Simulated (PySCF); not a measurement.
**C5H9FOSi (SMILES FCOC1=CC[SiH2]C1): density, localisation and related maps**

Input file:

```
{"job": {"kind": "nmr", "xc": "PBE0", "basis": "pcSseg-1"}, "charge": 0, "multiplicity": 1}
F      3.067529     0.359282     0.073761
C      2.550251    -0.898585     0.314315
O      1.425598    -1.130823    -0.416012
C      0.257380    -0.435894    -0.103159
C     -0.769825    -0.488169    -0.940628
C     -2.028576     0.242671    -0.582454
Si    -1.616706     1.104407     1.067334
C      0.135568     0.352633     1.166760
H      3.309032    -1.616151    -0.018776
H      2.404920    -0.954905     1.404417
H     -0.717766    -1.043402    -1.863462
H     -2.297048     0.937607    -1.379915
H     -2.859832    -0.460483    -0.501845
H     -2.463130     0.668327     2.181795
H     -1.584602     2.565940     0.981623
H      0.919176     1.109327     1.222311
H      0.261034    -0.299753     2.033487
```

Command:

```sh
OMP_NUM_THREADS=1 python probes_run.py task.json out
```

Geometry: GFN2-xTB.

These are results of PBE0/pcSseg-1, SCF density, gas phase, non-relativistic (PySCF 2.14.0), not measurements.

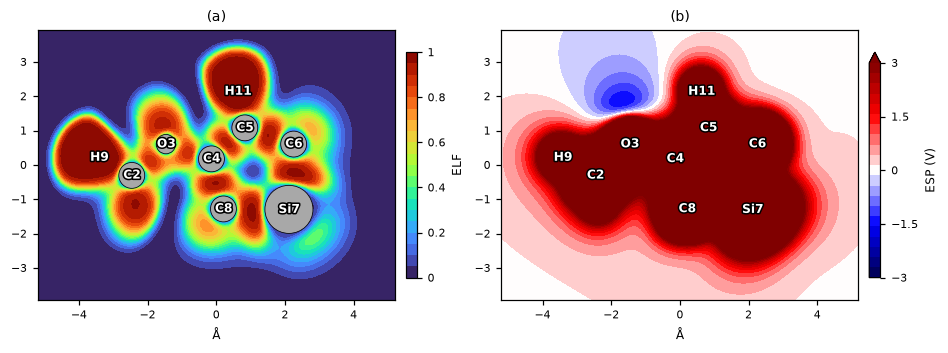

Figure 1. (a) electron localisation function; (b) molecular electrostatic potential on the plane of atoms C5, C6 and Si7. Grey discs cover the atomic cores in the ELF map.

Q: Read the bonding off the picture.

A:
- The plane passes through C, O, Si and H nuclei.
- C–C (1.33 Å): the ELF peaks at about 0.90 between the atoms: a multiple bond.
- C–O (1.36 Å): the ELF peaks at about 0.90 between the atoms (a shared but strongly polarised pair).
- C–Si (1.91 Å): the ELF peaks at about 0.95 between the atoms: a covalent bond.
- C–H (1.08 Å): the ELF climbs to about 1 towards the hydrogen, as it does in any bond to H: a covalent bond by its length.
- C–C (1.50 Å): the ELF peaks at about 0.95 between the atoms; localised, covalent bonding.
- The ELF also peaks beside O3, away from the bonds: lone-pair regions.
- In this plane, outside the dense part of the molecule, the potential is most negative (−1.5 V) near O3.

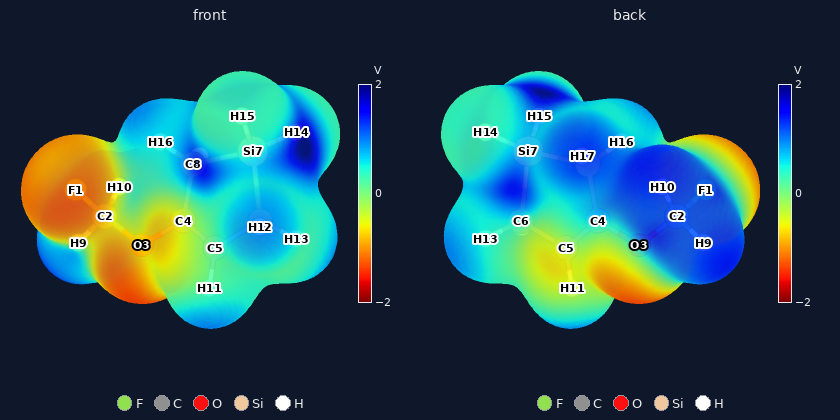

Figure 2. The molecular electrostatic potential painted on the density surface at 0.004 e/bohr³, seen from the front and from behind; the colour scale runs from red (negative) to blue (positive).

Q: Which sites attract a positive test charge, and which a negative one?

A: A positive charge is drawn to the negative regions and a negative charge to the positive ones. The most negative region (about −1.3 V, or −30 kcal/mol for a unit charge) lies over O3, the most positive (about +1.9 V, or +44 kcal/mol for a unit charge) over Si7. O3 is a likely acceptor of a hydrogen bond.

The PBE0/pcSseg-1 NMR shielding run behind this (17 atoms in its input) needed 68 s (wall time) on one thread of Arm Neoverse N1, with a peak memory of 0.83 GiB. The host was shared, so the time is rough.
